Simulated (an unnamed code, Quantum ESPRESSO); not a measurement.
# Tuning the work function of W(100), part 2 of 7

Which overlayers raise and which lower the work function of W(100), and does electronegativity predict it?

Quantum ESPRESSO 7.5; plane-wave DFT, PBE, GBRV ultrasoft pseudopotentials; geometry by the unnamed code with PAW datasets.

So far. Step 2 (Relaxation with the unnamed code, clean face): The relaxation lowers the energy by 24 meV an atom. Held were the atoms numbered 1, 2 and 3; the forces quoted are those on the free ones.

## Step 3: SCF with pw.x, clean face

The effective screening medium with bc1 puts vacuum on both sides and removes the images along the normal. The slab must sit about z = 0, symmetry is kept, and the .esm1 file holds the planar potential.

Level of this step: plane-wave DFT, PBE, GBRV ultrasoft pseudopotentials (Quantum ESPRESSO 7.5).

clean.esm.in

```
&control
  prefix = 'clean.esm'
  outdir = './out'
  pseudo_dir = './pseudo'
  calculation = 'scf'
  tprnfor = .true.
/
&system
  ibrav = 0
  nat = 5
  ntyp = 1
  ecutwfc = 40
  ecutrho = 200
  occupations = 'smearing'
  smearing = 'mv'
  degauss = 0.02
  assume_isolated = 'esm'
  esm_bc = 'bc1'
/
&electrons
  conv_thr = 1e-07
  mixing_beta = 0.4
  electron_maxstep = 120
  mixing_mode = 'local-TF'
/
ATOMIC_SPECIES
  W   183.8400  w_pbe_v1.2.uspp.F.UPF
CELL_PARAMETERS angstrom
  3.16000000000000 0.00000000000000 0.00000000000000
  0.00000000000000 3.16000000000000 0.00000000000000
  0.00000000000000 0.00000000000000 22.32000000000000
ATOMIC_POSITIONS crystal
  W   0.000000000000 0.000000000000 -0.139612061118
  W   0.500000000000 0.500000000000 -0.068823530718
  W   0.000000000000 0.000000000000 0.001964999782
  W   0.500000000000 0.500000000000 0.075633152747
  W   -0.000000000000 0.000000000000 0.139612061118
K_POINTS automatic
  8 8 1 0 0 0
```

Run with:

```console
OMP_NUM_THREADS=1 mpirun -n 4 pw.x -nk 4 -in clean.esm.in > clean.esm.out
```

Output:

```text
Program PWSCF v.7.5 starts
[citation notice left out]

     Parallel version (MPI & OpenMP), running on       4 processor cores
     Number of MPI processes:                 4
     Threads/MPI process:                     1

     MPI processes distributed on     1 nodes
[...]
Current dimensions of program PWSCF are:
     Max number of different atomic species (ntypx) = 10
     Max number of k-points (npk) =  40000
     Max angular momentum in pseudopotentials (lmaxx) =  4
     Message from routine setup:
     using ibrav=0 with symmetry is DISCOURAGED, use correct ibrav instead

     K-points division:     npool     =       4
     Subspace diagonalization in iterative solution of the eigenvalue problem:
     a serial algorithm will be used

     G-vector sticks info
     --------------------
     sticks:   dense  smooth     PW     G-vecs:    dense   smooth      PW
     Sum         569     441    145                71885    51073    8983

     Using Slab Decomposition

     bravais-lattice index     =            0
     lattice parameter (alat)  =       5.9715  a.u.
     unit-cell volume          =    1504.0593 (a.u.)^3
     number of atoms/cell      =            5
     number of atomic types    =            1
     number of electrons       =        70.00
     number of Kohn-Sham states=           42
     kinetic-energy cutoff     =      40.0000  Ry
     charge density cutoff     =     200.0000  Ry
     scf convergence threshold =      1.0E-07
     mixing beta               =       0.4000
     number of iterations used =            8  local-TF  mixing
     Exchange-correlation= SLA  PW   PBE  PBE
                           (   1   4   3   4   0   0   0)

     Effective Screening Medium Method
     =================================
     Boundary Conditions: Vacuum-Slab-Vacuum
     total charge in unit cell        =   0.0000
     grid points for fit at edges     =        4

     celldm(1)=   5.971535  celldm(2)=   0.000000  celldm(3)=   0.000000
     celldm(4)=   0.000000  celldm(5)=   0.000000  celldm(6)=   0.000000

     crystal axes: (cart. coord. in units of alat)
               a(1) = (   1.000000   0.000000   0.000000 )
               a(2) = (   0.000000   1.000000   0.000000 )
               a(3) = (   0.000000   0.000000   7.063291 )

     reciprocal axes: (cart. coord. in units 2 pi/alat)
               b(1) = (  1.000000  0.000000  0.000000 )
               b(2) = (  0.000000  1.000000  0.000000 )
               b(3) = (  0.000000  0.000000  0.141577 )

     PseudoPot. # 1 for W  read from file:
     ./pseudo/w_pbe_v1.2.uspp.F.UPF
     Pseudo is Ultrasoft + core correction, Zval = 14.0
     Generated by new atomic code, or converted to UPF format
     Using radial grid of  923 points,  8 beta functions with:
                l(1) =   0
                l(2) =   0
                l(3) =   0
                l(4) =   1
                l(5) =   1
                l(6) =   2
                l(7) =   2
                l(8) =   3
     Q(r) pseudized with  6 coefficients,  rinner =    1.350   1.350   1.350
                                                       1.350   1.350   1.350
                                                       1.350

     atomic species   valence    mass     pseudopotential
     W                14.00   183.84000     W ( 1.00)

      8 Sym. Ops. (no inversion) found

   Cartesian axes

     site n.     atom                  positions (alat units)
         1        W      tau(   1) = (   0.0000000   0.0000000  -0.9861206  )
         2        W      tau(   2) = (   0.5000000   0.5000000  -0.4861206  )
         3        W      tau(   3) = (   0.0000000   0.0000000   0.0138794  )
         4        W      tau(   4) = (   0.5000000   0.5000000   0.5342190  )
         5        W      tau(   5) = (   0.0000000   0.0000000   0.9861206  )

     number of k points=    15  Marzari-Vanderbilt smearing, width (Ry)=  0.0200
                       cart. coord. in units 2pi/alat
        k(    1) = (   0.0000000   0.0000000   0.0000000), wk =   0.0312500
        k(    2) = (   0.0000000   0.1250000   0.0000000), wk =   0.1250000
        k(    3) = (   0.0000000   0.2500000   0.0000000), wk =   0.1250000
        k(    4) = (   0.0000000   0.3750000   0.0000000), wk =   0.1250000
        k(    5) = (   0.0000000  -0.5000000   0.0000000), wk =   0.0625000
        k(    6) = (   0.1250000   0.1250000   0.0000000), wk =   0.1250000
        k(    7) = (   0.1250000   0.2500000   0.0000000), wk =   0.2500000
        k(    8) = (   0.1250000   0.3750000   0.0000000), wk =   0.2500000
        k(    9) = (   0.1250000  -0.5000000   0.0000000), wk =   0.1250000
        k(   10) = (   0.2500000   0.2500000   0.0000000), wk =   0.1250000
[...]
k(   15) = (  -0.5000000  -0.5000000   0.0000000), wk =   0.0312500

     Dense  grid:    71885 G-vectors     FFT dimensions: (  27,  27, 192)

     Smooth grid:    51073 G-vectors     FFT dimensions: (  25,  25, 180)

     Initial potential from superposition of free atoms

     starting charge      69.4983, renormalised to      70.0000

     negative rho (up, down):  3.192E-01 0.000E+00
     Starting wfcs are   65 randomized atomic wfcs

     Self-consistent Calculation

     iteration #  1     ecut=    40.00 Ry     beta= 0.40
     Davidson diagonalization with overlap
     ethr =  1.00E-02,  avg # of iterations =  1.5

     negative rho (up, down):  3.196E-01 0.000E+00

     total energy              =    -795.25801176 Ry
     estimated scf accuracy    <       1.55397891 Ry

     iteration #  2     ecut=    40.00 Ry     beta= 0.40
[...]
negative rho (up, down):  3.246E-01 0.000E+00

[...]
total energy              =    -795.22970722 Ry
     estimated scf accuracy    <       0.71058255 Ry

     iteration #  3     ecut=    40.00 Ry     beta= 0.40
[...]
negative rho (up, down):  3.280E-01 0.000E+00

[...]
total energy              =    -795.22549415 Ry
     estimated scf accuracy    <       0.18164753 Ry

     iteration #  4     ecut=    40.00 Ry     beta= 0.40
[...]
negative rho (up, down):  3.278E-01 0.000E+00

[...]
total energy              =    -795.30152940 Ry
[...]
negative rho (up, down):  3.319E-01 0.000E+00

[...]
total energy              =    -795.31499236 Ry
     estimated scf accuracy    <       0.00524153 Ry

     iteration # 10     ecut=    40.00 Ry     beta= 0.40
[...]
negative rho (up, down):  3.321E-01 0.000E+00

[...]
total energy              =    -795.31395284 Ry
     estimated scf accuracy    <       0.00570753 Ry

     iteration # 11     ecut=    40.00 Ry     beta= 0.40
[...]
negative rho (up, down):  3.313E-01 0.000E+00

[...]
total energy              =    -795.31325961 Ry
     estimated scf accuracy    <       0.01827607 Ry

     iteration # 12     ecut=    40.00 Ry     beta= 0.40
[...]
negative rho (up, down):  3.310E-01 0.000E+00

[...]
total energy              =    -795.31005491 Ry
     estimated scf accuracy    <       0.00506544 Ry

     iteration # 13     ecut=    40.00 Ry     beta= 0.40
[...]
negative rho (up, down):  3.307E-01 0.000E+00

[...]
total energy              =    -795.31042087 Ry
     estimated scf accuracy    <       0.00061350 Ry

     iteration # 14     ecut=    40.00 Ry     beta= 0.40
[...]
c_bands:  1 eigenvalues not converged
[...]
negative rho (up, down):  3.306E-01 0.000E+00

[...]
total energy              =    -795.31093518 Ry
     estimated scf accuracy    <       0.00071574 Ry

[...]
iteration # 22     ecut=    40.00 Ry     beta= 0.40
[...]
negative rho (up, down):  3.309E-01 0.000E+00

[...]
total energy              =    -795.30739500 Ry
     estimated scf accuracy    <       0.00000031 Ry

     iteration # 23     ecut=    40.00 Ry     beta= 0.40
[...]
negative rho (up, down):  3.309E-01 0.000E+00

[...]
total energy              =    -795.30740775 Ry
     estimated scf accuracy    <       0.00000042 Ry

     iteration # 24     ecut=    40.00 Ry     beta= 0.40
[...]
negative rho (up, down):  3.309E-01 0.000E+00

[...]
total energy              =    -795.30734480 Ry
     estimated scf accuracy    <       0.00000016 Ry

     iteration # 25     ecut=    40.00 Ry     beta= 0.40
[...]
negative rho (up, down):  3.309E-01 0.000E+00

[...]
total energy              =    -795.30733806 Ry
     estimated scf accuracy    <       0.00000030 Ry

     iteration # 26     ecut=    40.00 Ry     beta= 0.40
[...]
negative rho (up, down):  3.309E-01 0.000E+00

[...]
total energy              =    -795.30733617 Ry
     estimated scf accuracy    <       0.00000033 Ry

     iteration # 27     ecut=    40.00 Ry     beta= 0.40
[...]
negative rho (up, down):  3.309E-01 0.000E+00

[...]
total energy              =    -795.30733636 Ry
     estimated scf accuracy    <       0.00000011 Ry

     iteration # 28     ecut=    40.00 Ry     beta= 0.40
[...]
negative rho (up, down):  3.309E-01 0.000E+00

[...]
total energy              =    -795.30732811 Ry
     estimated scf accuracy    <       0.00000015 Ry

     iteration # 29     ecut=    40.00 Ry     beta= 0.40
[...]
negative rho (up, down):  3.309E-01 0.000E+00

[...]
End of self-consistent calculation

          k = 0.0000 0.0000 0.0000 (  6381 PWs)   bands (ev):

   -78.3439 -78.2534 -78.1339 -78.0549 -77.9592 -42.7732 -42.7026 -42.7026
   -42.6625 -42.5726 -42.4786 -42.4786 -42.2935 -42.2935 -42.1611 -41.9619
   -41.9619 -41.9204 -41.7972 -41.7972 -13.0388 -11.2040  -9.5858  -9.4671
    -8.9578  -8.5045  -8.2819  -6.6037  -5.3139  -5.3139  -5.0109  -4.8451
    -4.8451  -4.5570  -4.4242  -4.2555  -4.0936  -4.0868  -4.0868  -2.5452
    -2.4752  -2.4750

          k = 0.0000 0.1250 0.0000 (  6404 PWs)   bands (ev):

   -78.3388 -78.2504 -78.1270 -78.0577 -77.9650 -42.8185 -42.7974 -42.6718
   -42.6497 -42.5698 -42.4547 -42.4432 -42.4028 -42.2896 -42.0538 -42.0317
   -41.9812 -41.9005 -41.8245 -41.8056 -12.6898 -10.9510  -9.3941  -9.2270
    -8.8389  -8.4801  -7.9762  -6.6121  -5.7533  -5.6299  -5.6176  -4.9133
    -4.7794  -4.7786  -4.6333  -4.2370  -3.9657  -3.3241  -3.2670  -3.2379
    -2.9288  -2.2531

          k = 0.0000 0.2500 0.0000 (  6398 PWs)   bands (ev):

   -78.3265 -78.2427 -78.1076 -78.0652 -77.9817 -42.9463 -42.9039 -42.6590
   -42.6454 -42.5872 -42.4892 -42.3992 -42.3885 -42.2773 -42.0738 -42.0377
   -41.9960 -41.9080 -41.9022 -41.8040 -11.7426 -10.4032  -9.2377  -8.8111
    -8.5582  -8.3483  -6.9625  -6.5245  -6.3401  -5.9341  -5.8264  -5.3622
    -5.2755  -4.9757  -4.9069  -3.5358  -3.4816  -3.4138  -3.0870  -3.0037
    -2.8936  -2.7430

          k = 0.0000 0.3750 0.0000 (  6372 PWs)   bands (ev):

   -78.3141 -78.2338 -78.0795 -78.0739 -78.0069 -43.0546 -42.9826 -42.7839
   -42.6607 -42.4986 -42.4760 -42.4272 -42.2988 -42.2500 -42.1253 -42.0826
   -42.0123 -41.9898 -41.8886 -41.8019 -10.5473 -10.0889  -9.4042  -8.6029
    -8.3708  -7.5780  -7.0702  -6.8715  -5.9724  -5.8544  -5.8358  -5.3952
    -5.3651  -4.6770  -4.5856  -3.9287  -3.6115  -3.4707  -2.8485  -2.7892
    -2.4349  -2.1941

          k = 0.0000-0.5000 0.0000 (  6356 PWs)   bands (ev):

   -78.3090 -78.2296 -78.0780 -78.0572 -78.0279 -43.0942 -43.0133 -42.8258
   -42.6827 -42.5172 -42.4275 -42.4112 -42.2295 -42.2183 -42.1891 -42.1020
   -42.0910 -41.9472 -41.9194 -41.7935 -10.0686  -9.9639  -9.3533  -8.4942
    -8.4334  -7.2556  -7.0738  -6.8030  -6.5281  -6.0040  -5.6027  -5.5967
    -5.3143  -4.4219  -4.1672  -4.0320  -3.2460  -2.9280  -2.6534  -2.6433
    -2.5730  -1.9659

          k = 0.1250 0.1250 0.0000 (  6409 PWs)   bands (ev):

   -78.3343 -78.2476 -78.1205 -78.0600 -77.9702 -42.8354 -42.7884 -42.7578
   -42.6439 -42.5266 -42.5080 -42.4733 -42.3390 -42.3246 -42.0754 -42.0028
   -41.9742 -41.9473 -41.8311 -41.8032 -12.3523 -10.6736  -9.0819  -9.0739
    -8.6577  -8.1726  -7.9700  -6.7964  -6.1710  -6.0202  -5.8012  -5.2463
    -4.9159  -4.6707  -4.4576  -4.3557  -3.9001  -3.3703  -3.2090  -3.0329
    -2.6636  -1.9690

[...]
the Fermi energy is    -4.1893 ev

!    total energy              =    -795.30732888 Ry
     estimated scf accuracy    <          7.0E-09 Ry
     smearing contrib. (-TS)   =       0.00064385 Ry
     internal energy E=F+TS    =    -795.30797273 Ry

     The total energy is F=E-TS. E is the sum of the following terms:
     one-electron contribution =    8418.05611453 Ry
     hartree contribution      =   -4235.14110557 Ry
     xc contribution           =    -205.83826610 Ry
     ewald contribution        =   -4772.38471559 Ry

     convergence has been achieved in  29 iterations

     negative rho (up, down):  3.309E-01 0.000E+00

     Forces acting on atoms (cartesian axes, Ry/au):

     atom    1 type  1   force =     0.00000000    0.00000000    0.04606995
     atom    2 type  1   force =     0.00000000    0.00000000   -0.04551161
     atom    3 type  1   force =     0.00000000    0.00000000   -0.00237430
     atom    4 type  1   force =     0.00000000    0.00000000    0.00145102
     atom    5 type  1   force =     0.00000000    0.00000000    0.00046229

     Total force =     0.064821     Total SCF correction =     0.000430

[...]
=------------------------------------------------------------------------------=
   JOB DONE.
=------------------------------------------------------------------------------=
[...]
```

This step gave:

- free energy: -10820.7075 eV
- Fermi energy: -4.189 eV
- vacuum line at the lower end of the cell, over the Fermi level: 4.243 eV
- vacuum line at the upper end of the cell, over the Fermi level: 4.136 eV

The potential energy, planar mean oscillates, so the rows of the table below give means over windows of 1 Å about each position, cut where the curve ends. Its maxima inside the range that stand out by 2 % of the span (Å: eV): -2.3: -8.02, -0.7: -8.53, 0.8: -7.78, 2.4: -10.1. Its minima: -3.0: -10.2, -1.5: -10.8, 0.0: -10.7, 1.7: -10.9, 3.0: -10.6.

Electrostatic potential energy of an electron; zero at the Fermi level. The potential energy, planar mean by z; means over each step:

```csv
z (Å),"potential energy, planar mean (eV)"
-11,4.24
-10,4.24
-9,4.24
-8,4.24
-7,4.23
-6,4.15
-5,3.40
-4,-2.25
-3,-9.43
-2,-9.19
-1,-9.38
0,-10.1
1,-8.64
2,-10.5
3,-10.0
4,-2.26
5,3.31
6,4.04
7,4.12
8,4.13
9,4.14
10,4.14
11,4.14
```

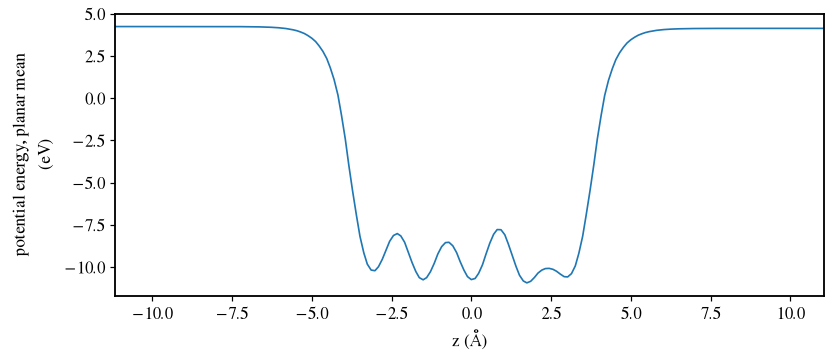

Potential energy, planar mean, plotted against z.

The vacuum levels are read from the outermost 0.7 Å of the cell on either side.

The run needed 29 iterations to bring the estimated error under 1e-07 Ry; the largest force on any atom, held or free, is 1.18 eV/Å.

Inside the slab this potential holds the local part of the pseudopotentials, which can be repulsive at the nuclei; only its value in the vacuum has a meaning of its own.

(Part 2 of 7 ends here.)

[Logs are printed without paths, hosts, clocks, repeated set-up lines and the standing remarks that a program may print on its own settings, such as how far it seeks lower states.]

[Hosts, paths, dates, database ids (printed as entryN), source tags and the programs' standing remarks are cut or masked in the printed files.]

[Maps of the electrostatic potential energy from the unnamed code leave out the sawtooth potential of an applied field or a dipole correction, so their vacuum need not be flat; planar profiles and work functions include it.]
